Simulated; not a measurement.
A series of calculations on C2H6O2Si

## 1. Relaxation

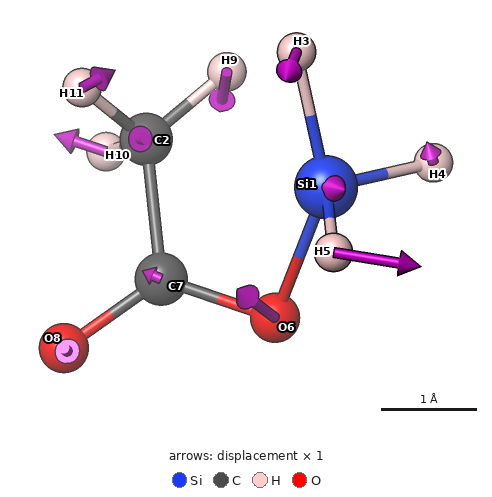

A relaxation of C2H6O2Si (started from a transition state, displaced along its imaginary mode). The starting structure is drawn; purple arrows show the displacements, at their true length. The two geometries are superimposed by the best rigid fit.

The picture is a ball-and-stick view, seen at a tilt.

The calculation used RKS PBE0-D4/def2-TZVP.

Input
```yaml
crystal:
  periodic: [false, false, false]
  atoms:
    - {symbol: Si, position_ang: [-0.949209, -0.151586, -0.882790]}
    - {symbol: C, position_ang: [0.783415, -0.370690, 0.702383]}
    - {symbol: H, position_ang: [-1.273395, -1.530070, -0.294725]}
    - {symbol: H, position_ang: [-0.339497, -0.536271, -2.144478]}
    - {symbol: H, position_ang: [-2.217385, 0.491354, -0.753224]}
    - {symbol: O, position_ang: [-0.022505, 1.301952, -0.743294]}
    - {symbol: C, position_ang: [0.454757, 1.061890, 0.419013]}
    - {symbol: O, position_ang: [0.600976, 1.916086, 1.329399]}
    - {symbol: H, position_ang: [0.833692, -1.182508, -0.078139]}
    - {symbol: H, position_ang: [1.819991, -0.164287, 0.868016]}
    - {symbol: H, position_ang: [0.309162, -0.835671, 1.577738]}
basis:
  gaussian: {orbitals: def2-TZVP}
hamiltonian: {xc: pbe0, dispersion: d4}
relax: {f_tol: 0.005, max_steps: 200}
```

Command:
```bash
dft run in.yaml --threads 4 --pin off --events-out ev --progress --plain --max-ram 9574MiB
```

Describe the change and its energy.

Answer. The largest move after the best rigid fit is that of H5, 0.95 Å. By element the largest moves are H 0.95 Å, O 0.84 Å, Si 0.42 Å, C 0.41 Å. Some distances before and after: Si1–C2 2.359 → 3.100 Å, Si1–C7 2.267 → 2.752 Å, O6–C7 1.279 → 1.354 Å, Si1–O6 1.729 → 1.662 Å. Among the angles between lasting bonds that change: H3–Si1–O6 146.9° → 110.4°, Si1–O6–C7 96.6° → 131.5°, H4–Si1–O6 93.9° → 110.4°. Among other motions, groups turn about Si1–O6 by about 70°, C2–C7 by about 60°, O6–C7 by about 40°. After 24 accepted moves (26 points after the start) the energy has fallen by 228.3 kJ/mol. The largest force component goes from 4.9 to 0.0014 eV/Å. The line search rejected the trial steps at points 18, 25 of the run, counted from 0.

## 2. Relaxation

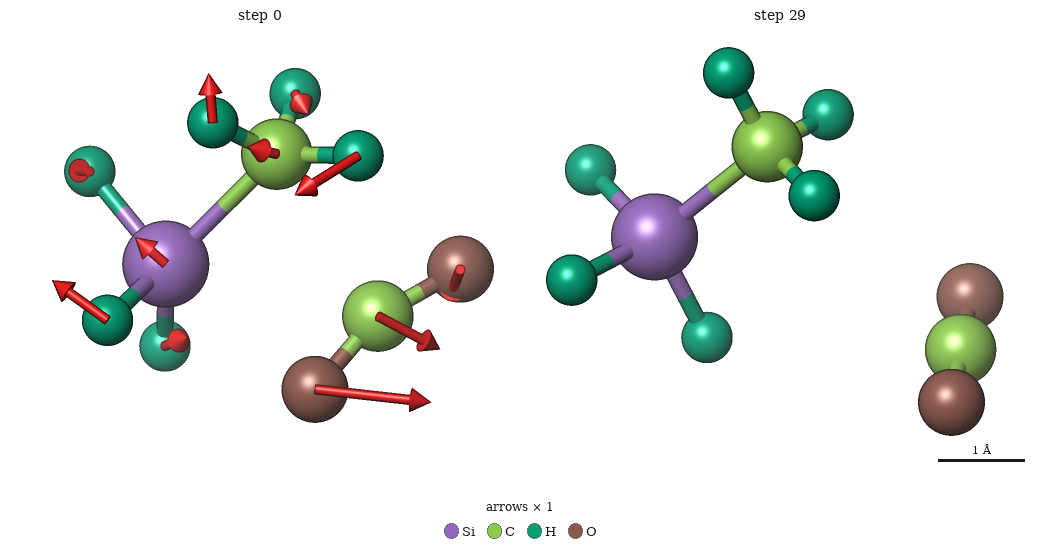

The structure of C₂H₆O₂Si (started from a transition state, displaced along its imaginary mode) before (left) and after (right) a relaxation, at one scale. The red arrows give the displacements, at their true length.

A ball-and-stick model, seen at a tilt.

Computed with an electronic-structure code, RKS PBE0-D4/def2-TZVP. (force threshold 0.005 eV/Å; at most 200 steps)

### Summarise the run.

The atom that moves furthest after the best rigid fit is an O atom (1.38 Å). Largest moves by element: O 1.38 Å, H 0.98 Å, C 0.91 Å, Si 0.49 Å. Near-neighbour distances that change, for instance: O–Si 2.311 → 4.007 Å, C–Si 2.551 → 3.835 Å, C–C 2.304 → 3.505 Å, H–Si 1.551 → 1.489 Å. Among the angles between lasting bonds that change: Si–C–H 135.7° → 110.9°, Si–C–H 87.4° → 110.6°, C–Si–H 90.7° → 110.8°. Over 26 accepted moves (29 points after the start) the energy falls by 1.852 eV. The largest force component goes from 2.6 to 0.0044 eV/Å. The line search rejected the trial steps at points 11, 17, 18 of the run, counted from 0.

Limits of the set-up: the start holds two separate molecules, 2.2 Å apart at their closest, whose relative position is a soft coordinate.

## 3. Reaction

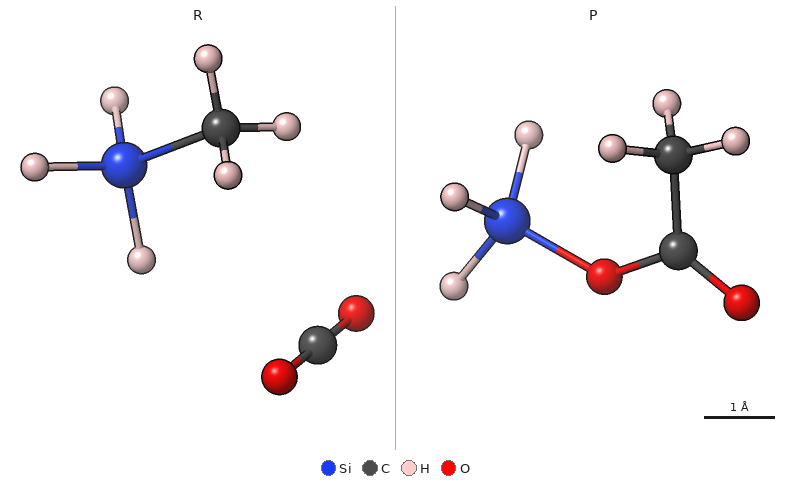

Reactant (R) and product (P) of one elementary step of C2H6O2Si. The picture is a ball-and-stick view, seen at a tilt.

Stationary points at PBE0-D4/def2-TZVP, single-point energies with CCSD(T)/CBS, B97M-V, B2PLYP, SPW92 (LDA), wB97X-V, PBE-D4 (def2-TZVPP where no basis is named). The energies are electronic, without zero-point or thermal terms, and both ends are the minima reached downhill from the saddle, with any fragments still in contact. CCSD(T)/CBS stands for a frozen-core estimate: MP2 correlation extrapolated from def2-TZVPP and def2-QZVPP, CCSD(T) minus MP2 from the smaller set.

Question: What is the transition state like, and how high is the barrier?

Answer: Counted by bonded pieces, R holds CH₆Si + CO₂ and P holds C₂H₆O₂Si. From R over the saddle to P, bonds form: O–Si (4.01 → 2.01 → 1.66 Å), C–C (3.51 → 1.90 → 1.50 Å). A bond breaks: C–Si (1.87 → 2.13 → 3.10 Å). The saddle has one imaginary mode, 595i cm⁻¹. With CCSD(T)/CBS the barrier is 266.4 kJ/mol from R and 297.6 kJ/mol from P, and P lies 31.2 kJ/mol below R.

```tsv
level	barrier from R (kJ/mol)	barrier from P (kJ/mol)	P less R (kJ/mol)
CCSD(T)/CBS	266.4	297.6	−31.2
B97M-V	266.8	283.4	−16.6
B2PLYP	276.3	293.0	−16.7
SPW92 (LDA)	190.9	249.0	−58.1
wB97X-V	265.4	297.5	−32.1
PBE-D4	234.2	248.9	−14.8
```

Against CCSD(T)/CBS, B97M-V comes closest on the barrier from R (+0.3 kJ/mol) and SPW92 (LDA) misses most (−75.6 kJ/mol).

The saddle point in the same view, with dashed sticks for the bonds that form or break:

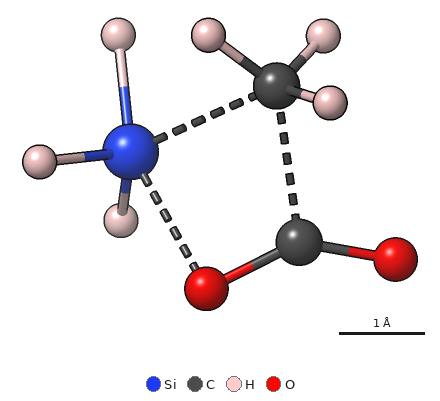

Limits of the set-up: the start holds two separate molecules, 3.0 Å apart at their closest, whose relative position is a soft coordinate.

Time and hardware: 20 of the runs behind this (inputs of 11 atoms) took 1.2 s to 2.8 min of wall time each (median 8 s), on 4 threads of Arm Neoverse V1. Of these: PBE-D4/def2-TZVPP (3 runs), 2.1 to 2.2 s each; wB97X-V/def2-TZVPP (3 runs), 8 to 8.5 s each; B97M-V/def2-TZVPP (3 runs), 9 to 9.5 s each; PBE0-D4/def2-TZVP (2 runs), 90 to 93 s each; PBE0-D4/def2-TZVP vibrational analysis (3 runs), 2.3 to 2.8 min each. The times give a sense of scale, and aren't a controlled comparison. The hosts were shared, and the program was a development build.
